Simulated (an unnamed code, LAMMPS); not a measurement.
# Relaxing amorphous ZrO2 at 4.68 g/cm^3 (84 atoms), part 2 of 4

Aim: bring amorphous ZrO2 at 4.68 g/cm^3 (84 atoms) to a nearby minimum of the energy and see what moves.

unnamed code; Kohn-Sham DFT, PBE, PAW (set soft_2), plane waves.

The cell: 28 Zr and 56 O. The quench rate of 50 K/ps is orders of magnitude faster than experiment. The starting topology of bonds comes from the classical model. Only the Γ point is sampled in the main run, in a cell whose shortest periodic width is 11 Å.

So far. Step 3 (Single point at the start): Neighbours are counted within 2.82 Å (O-Zr).

### 4. Relaxation

With the cell held, the atoms are moved downhill towards a nearby minimum.

File input.yaml:

```yaml
crystal:
  lattice:
    - [10.6975, 0.0, 0.0]
    - [0.0, 10.6975, 0.0]
    - [0.0, 0.0, 10.6975]
  atoms:
    [... the 84 atom lines of step 3 ...]
kpoints:
  mp_grid: { grid: [1, 1, 1] }
hamiltonian:
  xc: pbe
scf:
  occupations: { method: fermi_dirac, width: 0.025 }
output:
  forces: true
relax:
  f_tol: 0.04
  max_steps: 250
```

Launch:

```console
$ dft run input.yaml --threads 4 --pin off --max-ram 8192MiB --backend cpu --events-out ev --progress --plain --runs-dir out
```

Numbers of over 12 decimals in the logs are rounded to 6 here.

Log:

```text
[...]
Crystal: 84 atoms, lattice volume = 1224.185 Å³
Basis set: ecut = 420 eV, 23847 PW (Γ), exchange–correlation on 144×144×144 points (8 copies of the dense FFT grid, shifted against one another)
Bands: 420, of which v1, the nominal top of the filled ones, is band 336 counted from 1 (335 counted from 0)
Symmetry: 1 space group operations
[...]
k-points: 1
[...]
SCF iter   1: F=—  HF=-149056.132624 eV  |F-HF|=—  |Δ(HF+E_count)|=         —  Δρ=4.06e-3  dr2=1.99e-1  ethr=1.77e-3  ⟨swp⟩=5.0  Hψ=1556  notcnv=0  defer=50
[...]
SCF iter   6: F=-149056.115192 eV  HF=-149056.115156 eV  |F-HF|=3.50e-5  |Δ(HF+E_count)|=   1.60e-5  Δρ=5.79e-5  dr2=3.63e-5  ethr=5.95e-9  ⟨swp⟩=3.0  Hψ=1483  notcnv=0
SCF 1 converged in 6 iterations: F = -149056.115192 eV  dr2 = 3.63e-5
[...]
relax step   1: F+E_penalty+E_count = -149056.11519152 eV  Δ(F+E_penalty+E_count) = +0.000e0 eV  max|allowed force component| = 2.174e0 eV/Å  Δτ_max = 0.0000 Å  (6 SCF iters, dr2 threshold 4.00e-5 eV, accepted)
[...]
relax step   2: F+E_penalty+E_count = -149057.16735561 eV  Δ(F+E_penalty+E_count) = -1.052e0 eV  max|allowed force component| = 9.487e-1 eV/Å  Δτ_max = 0.1300 Å  (7 SCF iters, dr2 threshold 1.00e-4 eV, accepted)
[...]
relax step   3: F+E_penalty+E_count = -149057.78281608 eV  Δ(F+E_penalty+E_count) = -6.155e-1 eV  max|allowed force component| = 6.092e-1 eV/Å  Δτ_max = 0.0647 Å  (6 SCF iters, dr2 threshold 5.62e-5 eV, accepted)
relax step   4: F+E_penalty+E_count = -149058.30247666 eV  Δ(F+E_penalty+E_count) = -5.197e-1 eV  max|allowed force component| = 2.774e-1 eV/Å  Δτ_max = 0.2000 Å  (7 SCF iters, dr2 threshold 7.07e-5 eV, accepted)
relax step   5: F+E_penalty+E_count = -149058.44292390 eV  Δ(F+E_penalty+E_count) = -1.404e-1 eV  max|allowed force component| = 1.716e-1 eV/Å  Δτ_max = 0.2000 Å  (7 SCF iters, dr2 threshold 1.59e-5 eV, accepted)
relax step   6: F+E_penalty+E_count = -149058.53111054 eV  Δ(F+E_penalty+E_count) = -8.819e-2 eV  max|allowed force component| = 1.921e-1 eV/Å  Δτ_max = 0.2000 Å  (8 SCF iters, dr2 threshold 6.10e-6 eV, accepted)
relax step   7: F+E_penalty+E_count = -149058.58452404 eV  Δ(F+E_penalty+E_count) = -5.341e-2 eV  max|allowed force component| = 1.780e-1 eV/Å  Δτ_max = 0.2000 Å  (7 SCF iters, dr2 threshold 1.41e-5 eV, accepted)
relax step   8: F+E_penalty+E_count = -149058.64676950 eV  Δ(F+E_penalty+E_count) = -6.225e-2 eV  max|allowed force component| = 1.527e-1 eV/Å  Δτ_max = 0.2000 Å  (7 SCF iters, dr2 threshold 2.72e-5 eV, accepted)
relax step   9: F+E_penalty+E_count = -149058.70183807 eV  Δ(F+E_penalty+E_count) = -5.507e-2 eV  max|allowed force component| = 1.723e-1 eV/Å  Δτ_max = 0.1951 Å  (7 SCF iters, dr2 threshold 1.72e-5 eV, accepted)
relax step  10: F+E_penalty+E_count = -149058.74336177 eV  Δ(F+E_penalty+E_count) = -4.152e-2 eV  max|allowed force component| = 1.210e-1 eV/Å  Δτ_max = 0.2000 Å  (7 SCF iters, dr2 threshold 2.19e-5 eV, accepted)
relax step  11: F+E_penalty+E_count = -149058.75922772 eV  Δ(F+E_penalty+E_count) = -1.587e-2 eV  max|allowed force component| = 7.020e-2 eV/Å  Δτ_max = 0.0927 Å  (7 SCF iters, dr2 threshold 7.22e-6 eV, accepted)
relax step  12: F+E_penalty+E_count = -149058.76492383 eV  Δ(F+E_penalty+E_count) = -5.696e-3 eV  max|allowed force component| = 3.879e-2 eV/Å  Δτ_max = 0.0497 Å  (7 SCF iters, dr2 threshold 1.66e-6 eV, accepted)
[...]
relax step  13: F+E_penalty+E_count = -149058.76492405 eV  Δ(F+E_penalty+E_count) = -2.151e-7 eV  max|allowed force component| = 3.875e-2 eV/Å  Δτ_max = 0.0000 Å  (4 SCF iters, accepted)
SCF converged after 4 iterations
Free energy (F): -149058.764924 eV
[...]
Internal energy: -149058.764924 eV  (E = F + TS)
E sigma→0 (E₀):  -149058.764924 eV
Fermi energy:    9.052994 eV
[...]
--- Forces (eV/Å), atoms counted from 1 ---
  atom   1  Zr    -0.00600349     0.00931126     0.00124375
  atom   2  Zr    -0.00100673    -0.00138029    -0.00869691
  atom   3  Zr     0.00880638    -0.01651782    -0.02527554
  atom   4  Zr    -0.01237486    -0.02933893     0.00371506
  atom   5  Zr     0.01562632     0.00694463     0.00880851
  atom   6  Zr    -0.02137914     0.01612709     0.01727859
  atom   7  Zr    -0.00104271    -0.01033471     0.01390136
  atom   8  Zr    -0.00011525    -0.00045706    -0.00892450
  atom   9  Zr     0.00286015     0.00747043     0.00332581
  atom  10  Zr    -0.00904699    -0.00325751    -0.00239278
  atom  11  Zr    -0.00025137     0.00820200    -0.01237987
  atom  12  Zr     0.00364587     0.00847531     0.03401338
  atom  13  Zr     0.01718874     0.03875375    -0.01393074
  atom  14  Zr     0.01174276     0.01628290     0.00574407
[...]
atom  83  O     -0.00406196    -0.00347610     0.03282164
  atom  84  O      0.00261788    -0.00088926     0.01688679
  max |Σ_I F_I| component: 5.83e-5 eV/Å
--- Relaxed structure (13 steps of the walk, 13 accepted, 0 SCFs on fresh bases) ---
  F+E_penalty+E_count = -149058.76492405 eV   max|allowed force component| = 3.875e-2 eV/Å
  atoms:
    - { symbol: Zr, position: [0.934814, 0.536720, 0.909328] }
    - { symbol: Zr, position: [0.673712, 0.553249, 0.385237] }
    - { symbol: Zr, position: [0.502460, 0.065265, 0.126702] }
    - { symbol: Zr, position: [0.346917, 0.198066, 0.883210] }
[...]
- { symbol: O, position: [0.321911, 0.738985, 0.011970] }
```

Run time: 2.3 min. Hardware: 4 threads of Arm Neoverse V1, shared host; peak memory 1.6 GiB; 8.8 min of CPU time.

The steps of the relaxation:

```csv
step,energy less that of the first step (eV),largest force component (eV/Å)
1,0.0000,2.1742
2,-1.0522,0.9487
3,-1.6676,0.6092
4,-2.1873,0.2773
5,-2.3277,0.1716
6,-2.4159,0.1921
7,-2.4693,0.1780
8,-2.5316,0.1527
9,-2.5866,0.1723
10,-2.6282,0.1210
11,-2.6440,0.0702
12,-2.6497,0.0388
13,-2.6497,0.0388
```

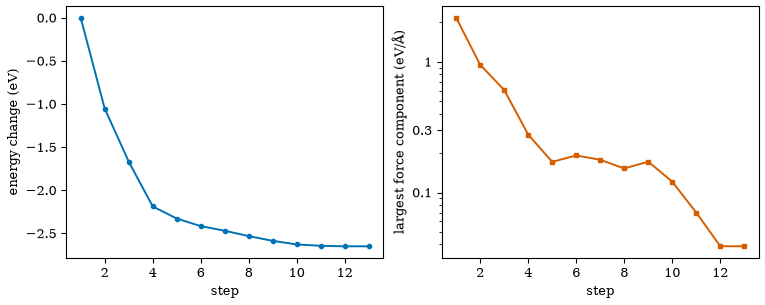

Energy and largest force along the relaxation.

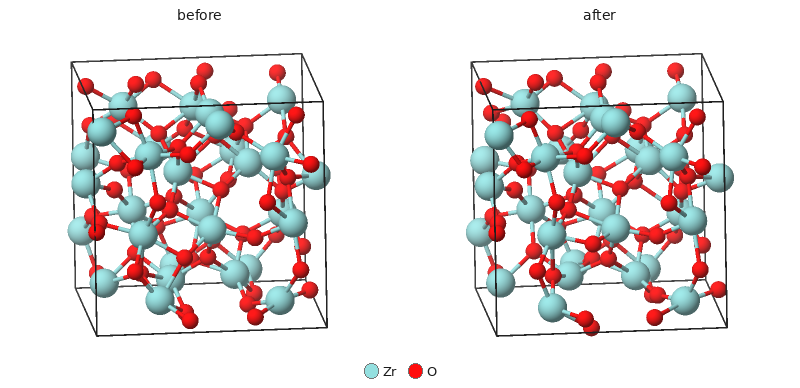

Before and after, at one scale. Bonds to atoms that aren't drawn are left out.

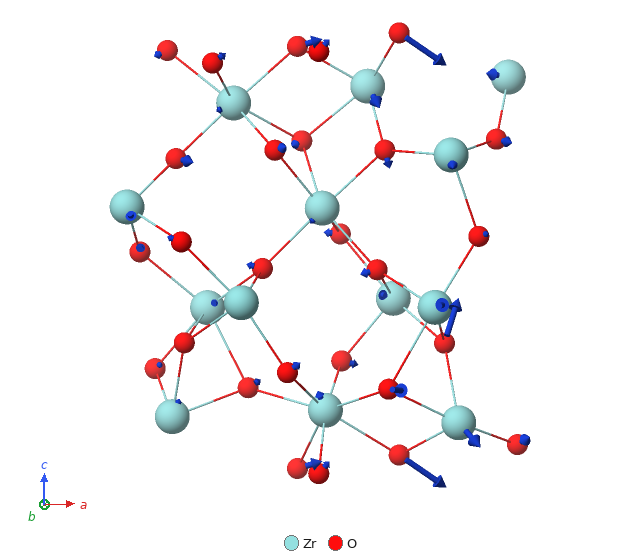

Displacements in the relaxation, exaggerated; the longest in the cell stands for 0.99 Å. Drawn is a slice 5 Å thick, seen along the normal of the ac plane. Bonds to atoms that aren't drawn are left out.

The atoms that moved most (Å):

```csv
atom,dx,dy,dz,length
O60,0.797,0.185,-0.559,0.991
O33,0.252,0.378,0.695,0.830
O69,0.304,0.550,-0.079,0.634
O57,-0.042,0.472,0.402,0.621
O48,-0.203,0.102,0.539,0.585
O54,-0.259,-0.488,-0.132,0.568
O78,0.335,-0.423,-0.036,0.541
Zr15,0.246,-0.374,-0.281,0.529
```

The relaxation changed the energy by -31.5 meV/atom, and atoms moved by 0.28 Å r.m.s., 0.99 Å at most.

### 5. Structure statistics after relaxation

Bonds before and after, by the cutoffs listed below:

```csv
pair,bonds before,bonds after,mean before (Å),mean after (Å),spread before (Å),spread after (Å)
O-Zr,170,168,2.173,2.166,0.102,0.146
```

Density 4.68 g/cm³, 14.57 Å³ an atom.

Pair distribution functions g(r), in bins of 0.2 Å:

```csv
r (Å),total,O-O,O-Zr,Zr-Zr
1.80,0.04,0.00,0.09,0.00
2.00,1.90,0.00,4.27,0.00
2.20,2.56,0.00,5.76,0.00
2.40,0.37,0.05,0.78,0.00
2.60,0.91,1.67,0.37,0.00
2.80,0.86,1.94,0.00,0.00
3.00,1.10,2.29,0.14,0.13
3.20,0.94,1.78,0.18,0.61
3.40,0.91,1.08,0.40,2.26
3.60,0.85,1.02,0.36,2.12
3.80,0.91,0.58,0.82,2.60
4.00,1.11,0.79,1.03,2.75
4.20,1.05,0.91,1.23,0.92
4.40,1.04,0.64,1.67,0.13
4.60,1.03,0.61,1.54,0.65
4.80,1.08,0.68,1.61,0.58
5.00,0.94,0.91,1.12,0.34
5.20,0.99,1.13,0.91,0.73
```

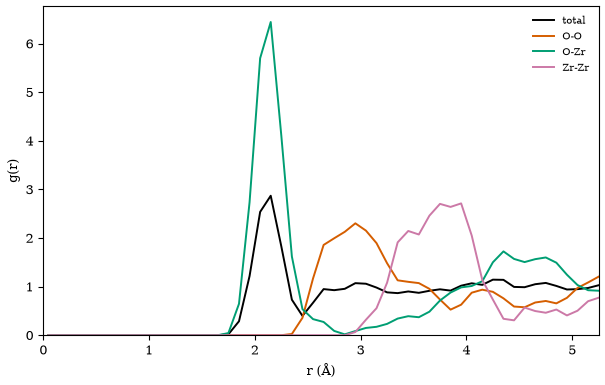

Pair distribution functions, lightly smoothed.

Bonds by pair of elements; cutoffs follow the first minimum of g(r), held within bounds set by covalent radii, and pairs that aren't listed don't count as bonded:

```csv
pair A-B,cutoff (Å),bonds,mean length (Å),spread (Å),shortest (Å),B about A,A about B
O-Zr,2.83,168,2.17,0.146,1.88,3,6
```

How many atoms have how many bonded neighbours:

```csv
element,mean,2,3,4,5,6,7
O,3,8,40,8,0,0,0
Zr,6,0,0,0,6,16,6
```

Bond angles, per cent of each kind in bins of 5°:

```csv
angle (°),O-Zr-O,Zr-O-Zr
60–65,0.5,0.0
65–70,3.8,0.0
70–75,9.9,0.0
75–80,11.0,0.0
80–85,9.2,1.1
85–90,8.5,0.6
90–95,9.9,4.5
95–100,6.6,12.5
100–105,4.7,18.2
105–110,4.7,9.1
110–115,2.6,8.5
115–120,2.6,5.7
120–125,2.1,7.4
125–130,2.4,8.0
130–135,1.9,8.0
135–140,2.8,4.0
140–145,3.3,2.8
145–150,3.8,1.1
150–155,2.8,4.5
155–160,1.2,1.7
160–165,2.4,1.1
165–170,1.2,1.1
170–175,2.1,0.0
175–180,0.5,0.0
```

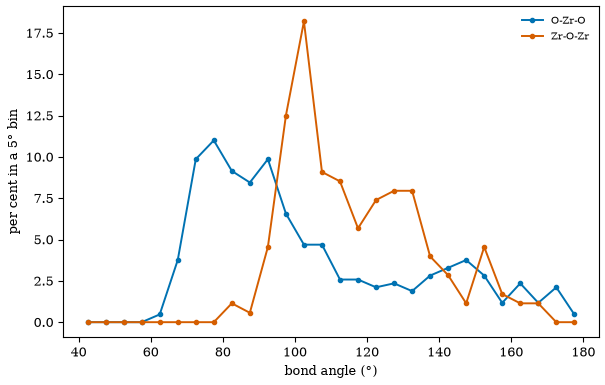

Distributions of the most common bond angles.

Bond angles (no mean is given where the spread exceeds 20°):

```csv
angle,count,mean (°),spread (°)
O-Zr-O,426,-,-
Zr-O-Zr,176,117,18.6
```

Bond length by coordination (bonds to H left out):

```csv
element,coordination,atoms,mean bond length (Å)
O,2,8,1.99
O,3,40,2.16
O,4,8,2.27
Zr,5,6,2.09
Zr,6,16,2.16
Zr,7,6,2.23
```

First main peaks of g(r), for some of the pairs, lie near 3.0 Å (O-O) and 2.1 Å (O-Zr). Counting bonds as in the table, 71 % of O atoms have 3 and 57 % of Zr atoms have 6 bonded neighbours. Bonds at O atoms with 2 neighbours average 1.99 Å, against 2.27 Å at those with 4.

(Part 2 of 4 ends here.)

[Logs are printed without paths, hosts, clocks, repeated set-up lines and the standing remarks that a program may print on its own settings, such as how far it seeks lower states.]

[Hosts, paths, dates, database ids (printed as entryN), source tags and the programs' standing remarks are cut or masked in the printed files.]
